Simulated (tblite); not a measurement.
## C4H8BNSi: geometry relaxation (part 2 of 2)

The same run, continued: C4H8BNSi; GFN2-xTB geometry optimisation, gas phase (tblite 0.8.0). 

Geometry of the input (Å):
```
C  -2.0180  -1.3216  1.0878
C  -1.9652  -0.2353  0.5110
C  -1.8474  1.0462  -0.1577
B  -0.9056  0.8601  -1.4104
N  0.4080  0.3402  -0.9195
C  1.4278  -0.0773  -0.5635
Si 3.0481  -0.7504  -0.0125
H  -2.0917  -2.2547  1.5756
H  -1.4900  1.8268  0.5353
H  -2.8772  1.3551  -0.4887
H  -0.7647  1.9177  -1.9276
H  -1.3347  0.0467  -2.1635
H  2.8687  -2.0646  0.6668
H  3.9498  -0.9599  -1.1695
H  3.5878  0.2789  0.9088
```

Trajectory as extended XYZ, continued
```
15
Properties=species:S:1:pos:R:3:forces:R:3 step=41 energy=-501.32747
C    -2.0330   -1.3302    1.1457    0.0100   0.0000  -0.0140
C    -1.9556   -0.2802    0.5725    0.0010   0.0090   0.0080
C    -1.8206    0.9736   -0.1205    0.0090   0.0000   0.0030
B    -0.8679    0.8705   -1.4781   -0.0050  -0.0080   0.0030
N     0.4215    0.3832   -1.0371   -0.0060   0.0010   0.0020
C     1.4112   -0.0411   -0.6201   -0.0060   0.0060   0.0000
Si    3.0176   -0.7295    0.0095    0.0040   0.0000   0.0060
H    -2.1275   -2.2474    1.6464    0.0030   0.0090  -0.0070
H    -1.4152    1.7174    0.5703    0.0050   0.0000   0.0070
H    -2.8091    1.3138   -0.4355    0.0060  -0.0070  -0.0010
H    -0.6885    1.9477   -1.9603   -0.0040  -0.0300   0.0030
H    -1.2764    0.0651   -2.2574    0.0000   0.0190  -0.0020
H     2.7119   -1.9922    0.6747   -0.0160  -0.0040  -0.0090
H     3.8632   -0.9056   -1.1703    0.0060  -0.0050   0.0050
H     3.5638    0.2629    0.9328   -0.0050   0.0130  -0.0030
15
Properties=species:S:1:pos:R:3:forces:R:3 step=43 energy=-501.32763
C    -2.0315   -1.3316    1.1450    0.0090   0.0050  -0.0110
C    -1.9539   -0.2804    0.5738    0.0030  -0.0030   0.0020
C    -1.8182    0.9728   -0.1201   -0.0060   0.0030   0.0160
B    -0.8692    0.8711   -1.4790    0.0210  -0.0180   0.0140
N     0.4217    0.3853   -1.0397   -0.0080  -0.0040   0.0000
C     1.4115   -0.0396   -0.6238    0.0210  -0.0050   0.0100
Si    3.0173   -0.7297    0.0096   -0.0280   0.0130  -0.0050
H    -2.1276   -2.2476    1.6475    0.0040   0.0090  -0.0090
H    -1.4128    1.7159    0.5713    0.0090   0.0050   0.0040
H    -2.8068    1.3133   -0.4343   -0.0020  -0.0050   0.0010
H    -0.6904    1.9475   -1.9607   -0.0060  -0.0080  -0.0070
H    -1.2766    0.0657   -2.2576   -0.0100   0.0070  -0.0130
H     2.7068   -1.9910    0.6747   -0.0150  -0.0090  -0.0060
H     3.8657   -0.9076   -1.1676    0.0070  -0.0050   0.0020
H     3.5595    0.2639    0.9332    0.0000   0.0150   0.0010
15
Properties=species:S:1:pos:R:3:forces:R:3 step=46 energy=-501.32798
C    -2.0265   -1.3348    1.1427    0.0020   0.0000   0.0070
C    -1.9480   -0.2816    0.5760   -0.0020   0.0010  -0.0060
C    -1.8129    0.9714   -0.1171   -0.0060   0.0090   0.0040
B    -0.8700    0.8707   -1.4797    0.0080  -0.0010  -0.0010
N     0.4228    0.3891   -1.0455    0.0110  -0.0200  -0.0050
C     1.4143   -0.0357   -0.6336    0.0080  -0.0030   0.0070
Si    3.0136   -0.7291    0.0096   -0.0050   0.0040   0.0030
H    -2.1272   -2.2476    1.6493    0.0090  -0.0110  -0.0080
H    -1.4054    1.7134    0.5743    0.0070   0.0090  -0.0010
H    -2.8014    1.3121   -0.4305   -0.0110   0.0010   0.0120
H    -0.6982    1.9466   -1.9628    0.0030   0.0160  -0.0080
H    -1.2791    0.0679   -2.2596   -0.0120  -0.0120  -0.0050
H     2.6917   -1.9889    0.6739   -0.0060   0.0060  -0.0100
H     3.8738   -0.9142   -1.1593   -0.0080   0.0000   0.0180
H     3.5480    0.2687    0.9346    0.0020  -0.0010  -0.0060
15
Properties=species:S:1:pos:R:3:forces:R:3 step=48 energy=-501.32810
C    -2.0247   -1.3356    1.1424    0.0010   0.0010   0.0080
C    -1.9463   -0.2820    0.5764   -0.0020   0.0040  -0.0010
C    -1.8117    0.9717   -0.1156    0.0060   0.0020  -0.0080
B    -0.8695    0.8704   -1.4799   -0.0120   0.0080  -0.0150
N     0.4237    0.3891   -1.0476    0.0010  -0.0110  -0.0090
C     1.4160   -0.0349   -0.6366   -0.0140   0.0040  -0.0020
Si    3.0120   -0.7287    0.0097    0.0170  -0.0050   0.0140
H    -2.1262   -2.2485    1.6489    0.0100  -0.0110  -0.0100
H    -1.4028    1.7137    0.5752    0.0020   0.0030  -0.0040
H    -2.8006    1.3120   -0.4285   -0.0060   0.0040   0.0130
H    -0.7006    1.9473   -1.9642    0.0070  -0.0020   0.0020
H    -1.2807    0.0677   -2.2602   -0.0040  -0.0020   0.0100
H     2.6867   -1.9880    0.6731   -0.0060   0.0040  -0.0060
H     3.8762   -0.9165   -1.1553   -0.0050   0.0010   0.0110
H     3.5442    0.2702    0.9346    0.0040  -0.0010  -0.0020
15
Properties=species:S:1:pos:R:3:forces:R:3 step=51 energy=-501.32831
C    -2.0210   -1.3366    1.1425    0.0010   0.0090   0.0000
C    -1.9436   -0.2821    0.5776    0.0110  -0.0040   0.0020
C    -1.8088    0.9723   -0.1140    0.0000  -0.0080  -0.0020
B    -0.8704    0.8708   -1.4822   -0.0090  -0.0010   0.0010
N     0.4245    0.3879   -1.0537   -0.0200   0.0090  -0.0060
C     1.4175   -0.0332   -0.6418   -0.0090  -0.0020  -0.0030
Si    3.0106   -0.7282    0.0118   -0.0110   0.0050   0.0010
H    -2.1226   -2.2513    1.6463    0.0100   0.0020  -0.0130
H    -1.3976    1.7141    0.5763   -0.0010  -0.0070  -0.0120
H    -2.7996    1.3122   -0.4226    0.0080   0.0090   0.0070
H    -0.7030    1.9480   -1.9666    0.0080  -0.0090   0.0020
H    -1.2842    0.0670   -2.2599   -0.0060   0.0030   0.0070
H     2.6758   -1.9860    0.6708   -0.0050  -0.0130   0.0130
H     3.8800   -0.9203   -1.1468    0.0110   0.0000  -0.0110
H     3.5381    0.2734    0.9347    0.0130   0.0070   0.0160
15
Properties=species:S:1:pos:R:3:forces:R:3 step=54 energy=-501.32854
C    -2.0167   -1.3369    1.1428    0.0030  -0.0010  -0.0030
C    -1.9387   -0.2823    0.5784    0.0100   0.0000  -0.0030
C    -1.8055    0.9720   -0.1131   -0.0060   0.0050   0.0050
B    -0.8730    0.8708   -1.4846    0.0010  -0.0070   0.0100
N     0.4229    0.3867   -1.0601   -0.0010   0.0060   0.0100
C     1.4169   -0.0310   -0.6470    0.0020  -0.0070  -0.0020
Si    3.0078   -0.7268    0.0146   -0.0190   0.0060  -0.0100
H    -2.1172   -2.2542    1.6417    0.0090  -0.0020  -0.0030
H    -1.3914    1.7136    0.5751    0.0110  -0.0020   0.0000
H    -2.7975    1.3138   -0.4152    0.0020   0.0060  -0.0050
H    -0.7041    1.9473   -1.9686    0.0020   0.0010  -0.0060
H    -1.2899    0.0670   -2.2592   -0.0130  -0.0040  -0.0110
H     2.6633   -1.9853    0.6697    0.0060   0.0090   0.0110
H     3.8847   -0.9240   -1.1390   -0.0050   0.0050   0.0040
H     3.5342    0.2775    0.9370    0.0010  -0.0150   0.0050
15
Properties=species:S:1:pos:R:3:forces:R:3 step=56 energy=-501.32865
C    -2.0151   -1.3368    1.1429    0.0050  -0.0060  -0.0060
C    -1.9359   -0.2826    0.5781   -0.0020   0.0050  -0.0010
C    -1.8049    0.9722   -0.1125    0.0050   0.0090  -0.0010
B    -0.8742    0.8703   -1.4850   -0.0040   0.0010  -0.0100
N     0.4217    0.3866   -1.0615    0.0020  -0.0010   0.0090
C     1.4161   -0.0309   -0.6488   -0.0070  -0.0020  -0.0040
Si    3.0054   -0.7259    0.0151    0.0080  -0.0060   0.0020
H    -2.1140   -2.2555    1.6393    0.0090  -0.0050   0.0020
H    -1.3885    1.7134    0.5742    0.0130   0.0030   0.0100
H    -2.7968    1.3154   -0.4127   -0.0040   0.0010  -0.0060
H    -0.7042    1.9469   -1.9698   -0.0040  -0.0070  -0.0030
H    -1.2933    0.0667   -2.2595   -0.0060   0.0030  -0.0030
H     2.6598   -1.9847    0.6705    0.0070   0.0210   0.0050
H     3.8860   -0.9247   -1.1363   -0.0150   0.0080   0.0100
H     3.5338    0.2777    0.9386   -0.0090  -0.0230  -0.0050
15
Properties=species:S:1:pos:R:3:forces:R:3 step=59 energy=-501.32891
C    -2.0085   -1.3382    1.1417    0.0110  -0.0040  -0.0130
C    -1.9283   -0.2830    0.5786   -0.0160   0.0030   0.0020
C    -1.8008    0.9734   -0.1103    0.0110   0.0000  -0.0020
B    -0.8780    0.8696   -1.4882   -0.0030   0.0080  -0.0140
N     0.4194    0.3877   -1.0676   -0.0070  -0.0150  -0.0080
C     1.4148   -0.0298   -0.6579   -0.0050   0.0040   0.0040
Si    2.9992   -0.7242    0.0166    0.0140  -0.0100   0.0080
H    -2.1041   -2.2597    1.6337    0.0080   0.0050   0.0010
H    -1.3768    1.7121    0.5747    0.0000   0.0030   0.0060
H    -2.7938    1.3187   -0.4049    0.0050  -0.0010   0.0060
H    -0.7071    1.9454   -1.9743   -0.0120  -0.0010  -0.0050
H    -1.3030    0.0667   -2.2608    0.0060   0.0060   0.0070
H     2.6465   -1.9790    0.6736    0.0010  -0.0010   0.0120
H     3.8895   -0.9275   -1.1248   -0.0070   0.0040  -0.0130
H     3.5267    0.2760    0.9424   -0.0080  -0.0010   0.0070
15
Properties=species:S:1:pos:R:3:forces:R:3 step=61 energy=-501.32905
C    -2.0036   -1.3395    1.1396    0.0110  -0.0020  -0.0110
C    -1.9253   -0.2827    0.5792   -0.0060   0.0010  -0.0020
C    -1.7973    0.9741   -0.1090   -0.0020  -0.0030   0.0050
B    -0.8802    0.8696   -1.4908    0.0070   0.0000   0.0120
N     0.4178    0.3871   -1.0719    0.0010  -0.0130  -0.0130
C     1.4141   -0.0289   -0.6626    0.0060  -0.0020   0.0100
Si    2.9966   -0.7240    0.0180   -0.0140   0.0020  -0.0030
H    -2.0980   -2.2617    1.6309    0.0060   0.0070   0.0000
H    -1.3700    1.7116    0.5757   -0.0050  -0.0020  -0.0030
H    -2.7913    1.3201   -0.4001    0.0110   0.0060   0.0080
H    -0.7096    1.9443   -1.9772   -0.0110   0.0160  -0.0110
H    -1.3078    0.0671   -2.2609    0.0000  -0.0050  -0.0020
H     2.6381   -1.9757    0.6759    0.0000  -0.0170   0.0170
H     3.8910   -0.9288   -1.1192   -0.0010   0.0010  -0.0210
H     3.5213    0.2754    0.9449   -0.0020   0.0130   0.0160
15
Properties=species:S:1:pos:R:3:forces:R:3 step=64 energy=-501.32939
C    -1.9912   -1.3421    1.1323    0.0080  -0.0020   0.0000
C    -1.9210   -0.2810    0.5794    0.0170  -0.0020  -0.0040
C    -1.7918    0.9768   -0.1065   -0.0120   0.0010   0.0010
B    -0.8843    0.8694   -1.4949    0.0070  -0.0070   0.0160
N     0.4131    0.3812   -1.0797    0.0210   0.0110  -0.0110
C     1.4107   -0.0289   -0.6673    0.0000  -0.0100   0.0080
Si    2.9907   -0.7240    0.0214   -0.0170   0.0060   0.0010
H    -2.0818   -2.2649    1.6227    0.0010  -0.0010   0.0010
H    -1.3577    1.7119    0.5766   -0.0030  -0.0070  -0.0050
H    -2.7862    1.3261   -0.3902   -0.0010   0.0170  -0.0010
H    -0.7147    1.9430   -1.9850   -0.0020   0.0040   0.0000
H    -1.3192    0.0672   -2.2609   -0.0030  -0.0080  -0.0050
H     2.6258   -1.9716    0.6852    0.0060  -0.0120  -0.0010
H     3.8898   -0.9285   -1.1135   -0.0150  -0.0020  -0.0010
H     3.5134    0.2734    0.9528   -0.0070   0.0100   0.0010
15
Properties=species:S:1:pos:R:3:forces:R:3 step=66 energy=-501.32952
C    -1.9873   -1.3427    1.1302    0.0070  -0.0020   0.0020
C    -1.9191   -0.2806    0.5789    0.0090  -0.0020  -0.0020
C    -1.7913    0.9777   -0.1059    0.0040   0.0010  -0.0070
B    -0.8850    0.8689   -1.4953   -0.0030   0.0010  -0.0120
N     0.4127    0.3800   -1.0822    0.0080   0.0170  -0.0060
C     1.4093   -0.0299   -0.6673   -0.0090  -0.0050   0.0030
Si    2.9882   -0.7238    0.0227    0.0090  -0.0070   0.0140
H    -2.0767   -2.2658    1.6201    0.0010  -0.0030   0.0010
H    -1.3549    1.7118    0.5764    0.0020  -0.0010   0.0030
H    -2.7852    1.3296   -0.3876   -0.0050   0.0090  -0.0030
H    -0.7162    1.9428   -1.9873   -0.0010  -0.0140   0.0100
H    -1.3227    0.0668   -2.2611    0.0050   0.0030   0.0070
H     2.6245   -1.9716    0.6884    0.0080  -0.0010  -0.0100
H     3.8876   -0.9280   -1.1129   -0.0220  -0.0020   0.0100
H     3.5116    0.2730    0.9554   -0.0130   0.0040  -0.0100
15
Properties=species:S:1:pos:R:3:forces:R:3 step=69 energy=-501.32979
C    -1.9750   -1.3454    1.1252    0.0010   0.0070   0.0040
C    -1.9110   -0.2806    0.5784   -0.0090  -0.0050  -0.0030
C    -1.7867    0.9792   -0.1044    0.0160  -0.0010  -0.0010
B    -0.8876    0.8684   -1.4986   -0.0050   0.0080  -0.0170
N     0.4136    0.3815   -1.0929   -0.0180   0.0070   0.0150
C     1.4064   -0.0314   -0.6718   -0.0090   0.0020  -0.0020
Si    2.9814   -0.7240    0.0278    0.0000  -0.0050   0.0080
H    -2.0641   -2.2689    1.6147    0.0060   0.0000  -0.0040
H    -1.3441    1.7098    0.5774    0.0090   0.0050   0.0040
H    -2.7809    1.3374   -0.3793    0.0100  -0.0160  -0.0010
H    -0.7226    1.9414   -1.9923    0.0000   0.0020   0.0000
H    -1.3308    0.0661   -2.2607    0.0100  -0.0010   0.0040
H     2.6146   -1.9703    0.6937    0.0070  -0.0070  -0.0060
H     3.8828   -0.9302   -1.1052   -0.0090  -0.0040   0.0050
H     3.4997    0.2750    0.9605   -0.0080   0.0070  -0.0060
15
Properties=species:S:1:pos:R:3:forces:R:3 step=71 energy=-501.32992
C    -1.9680   -1.3468    1.1227   -0.0020   0.0040   0.0080
C    -1.9072   -0.2807    0.5779   -0.0010   0.0010  -0.0060
C    -1.7825    0.9799   -0.1035    0.0020  -0.0010   0.0070
B    -0.8894    0.8688   -1.5016    0.0030   0.0030   0.0110
N     0.4128    0.3827   -1.0976   -0.0110  -0.0020   0.0170
C     1.4044   -0.0316   -0.6750    0.0000  -0.0010   0.0030
Si    2.9776   -0.7244    0.0308   -0.0250   0.0080  -0.0070
H    -2.0570   -2.2706    1.6117    0.0060   0.0010  -0.0050
H    -1.3370    1.7091    0.5784    0.0080   0.0000  -0.0040
H    -2.7774    1.3398   -0.3745    0.0130  -0.0150   0.0000
H    -0.7263    1.9408   -1.9950    0.0020   0.0220  -0.0130
H    -1.3347    0.0657   -2.2601    0.0030  -0.0110  -0.0090
H     2.6082   -1.9697    0.6958    0.0050  -0.0150   0.0020
H     3.8803   -0.9321   -1.1001    0.0000  -0.0050  -0.0020
H     3.4916    0.2770    0.9626   -0.0030   0.0100   0.0000
15
Properties=species:S:1:pos:R:3:forces:R:3 step=74 energy=-501.33020
C    -1.9541   -1.3482    1.1193   -0.0040  -0.0020   0.0050
C    -1.8990   -0.2814    0.5755    0.0160   0.0060   0.0050
C    -1.7741    0.9814   -0.1015   -0.0120   0.0010   0.0000
B    -0.8931    0.8705   -1.5072    0.0040   0.0030   0.0140
N     0.4093    0.3852   -1.1044    0.0050  -0.0090   0.0000
C     1.3984   -0.0327   -0.6797   -0.0030   0.0010   0.0110
Si    2.9665   -0.7244    0.0373   -0.0100   0.0020  -0.0100
H    -2.0403   -2.2743    1.6042    0.0030  -0.0020  -0.0020
H    -1.3212    1.7075    0.5792    0.0030  -0.0090  -0.0080
H    -2.7692    1.3439   -0.3650   -0.0070   0.0010  -0.0010
H    -0.7337    1.9425   -2.0026    0.0000   0.0080  -0.0110
H    -1.3419    0.0637   -2.2605    0.0060   0.0040  -0.0050
H     2.5993   -1.9715    0.7009    0.0000  -0.0020   0.0040
H     3.8725   -0.9358   -1.0903    0.0060  -0.0010  -0.0010
H     3.4760    0.2817    0.9671   -0.0070   0.0000  -0.0030
15
Properties=species:S:1:pos:R:3:forces:R:3 step=76 energy=-501.33026
C    -1.9525   -1.3482    1.1195   -0.0020   0.0020   0.0000
C    -1.8967   -0.2816    0.5753    0.0070   0.0000   0.0080
C    -1.7735    0.9815   -0.1012    0.0000  -0.0010  -0.0040
B    -0.8935    0.8711   -1.5076   -0.0020   0.0050  -0.0070
N     0.4088    0.3854   -1.1054   -0.0020  -0.0020  -0.0020
C     1.3972   -0.0329   -0.6796   -0.0070   0.0020   0.0080
Si    2.9641   -0.7244    0.0380    0.0100  -0.0090   0.0000
H    -2.0375   -2.2751    1.6030    0.0030  -0.0020   0.0000
H    -1.3186    1.7066    0.5787    0.0010  -0.0010  -0.0020
H    -2.7686    1.3447   -0.3636   -0.0100  -0.0010   0.0010
H    -0.7349    1.9434   -2.0044   -0.0010  -0.0060  -0.0010
H    -1.3424    0.0637   -2.2611    0.0090   0.0110   0.0020
H     2.5987   -1.9722    0.7020   -0.0010   0.0050   0.0010
H     3.8713   -0.9364   -1.0889    0.0030   0.0000   0.0000
H     3.4737    0.2822    0.9677   -0.0090  -0.0040  -0.0060
15
Properties=species:S:1:pos:R:3:forces:R:3 step=79 energy=-501.33033
C    -1.9493   -1.3485    1.1189    0.0010   0.0010  -0.0010
C    -1.8926   -0.2812    0.5762   -0.0030  -0.0030  -0.0010
C    -1.7722    0.9819   -0.1010    0.0030  -0.0010   0.0000
B    -0.8943    0.8723   -1.5087   -0.0010  -0.0020  -0.0060
N     0.4077    0.3853   -1.1074    0.0010   0.0070   0.0010
C     1.3950   -0.0330   -0.6791   -0.0020  -0.0040   0.0020
Si    2.9616   -0.7253    0.0387    0.0030  -0.0030   0.0000
H    -2.0325   -2.2765    1.6008    0.0030   0.0010   0.0020
H    -1.3143    1.7059    0.5781   -0.0040   0.0090  -0.0020
H    -2.7681    1.3454   -0.3608    0.0000  -0.0040   0.0070
H    -0.7368    1.9437   -2.0073    0.0020  -0.0010   0.0040
H    -1.3428    0.0647   -2.2613   -0.0010   0.0010  -0.0060
H     2.5958   -1.9722    0.7038   -0.0010   0.0000   0.0020
H     3.8706   -0.9376   -1.0863    0.0030   0.0000  -0.0020
H     3.4676    0.2831    0.9679   -0.0030  -0.0010  -0.0010
```

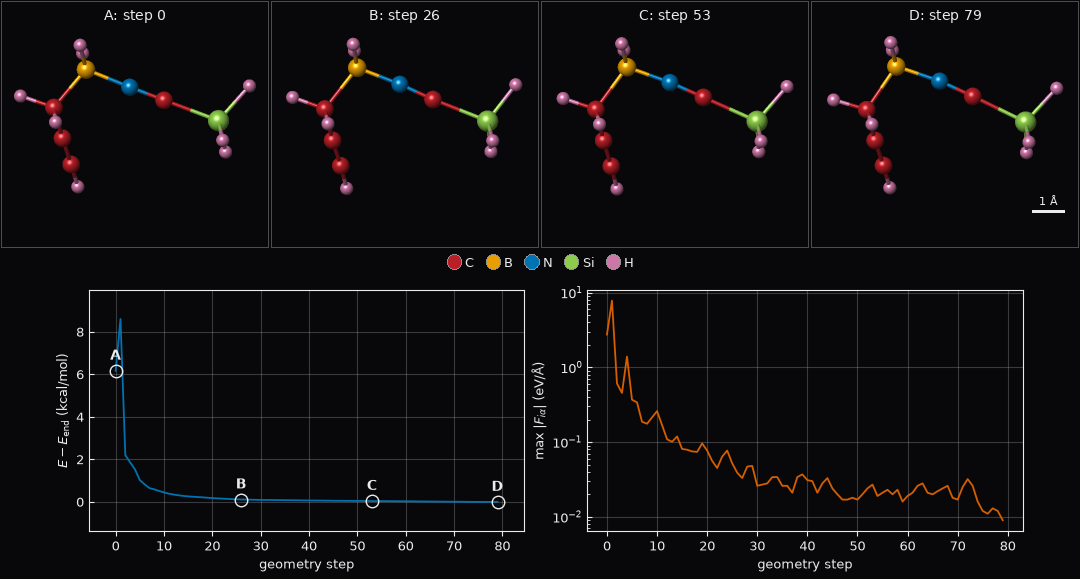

Fig. 1: Frames of the relaxation (ball-and-stick view, seen at a tilt) above the curves, on which the letters mark them (steps are counted from 0).

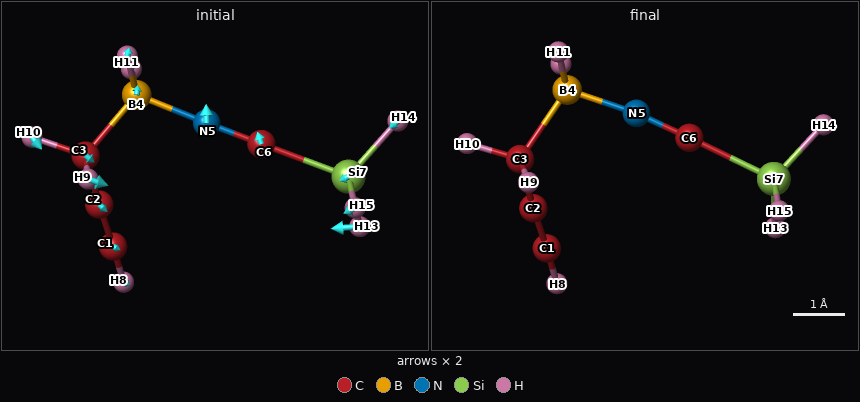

Fig. 2: Before (left) and after (right) the relaxation, at one scale (ball-and-stick view, seen at a tilt). The teal arrows give the displacements, magnified 2 times. After 79 geometry steps the energy has fallen by 6.17 kcal/mol. Largest force component: 2.8 eV/Å at the start, 0.009 eV/Å at the end. The largest move after the best rigid fit is that of H13, 0.29 Å. Largest moves by element: H 0.29 Å, N 0.19 Å, C 0.13 Å, Si 0.10 Å, B 0.10 Å. Distances before and after: C3–B4 1.578 → 1.663 Å, B4–N5 1.496 → 1.447 Å, C3–H10 1.125 → 1.092 Å, C1–C2 1.231 → 1.199 Å. Among the angles that change: H13–Si7–H14 107.7° → 112.5°, B4–N5–C6 178.6° → 173.9°, C2–C3–B4 108.1° → 112.6°. (Atoms are counted from 1 in the order of the input.)

Run time: the GFN2-xTB geometry optimisation behind this (15 atoms in its input) took 0.48 s (wall time) on one thread of Arm Neoverse V1, with a peak memory of 0.18 GiB. The host was shared with other jobs, which can slow a run.
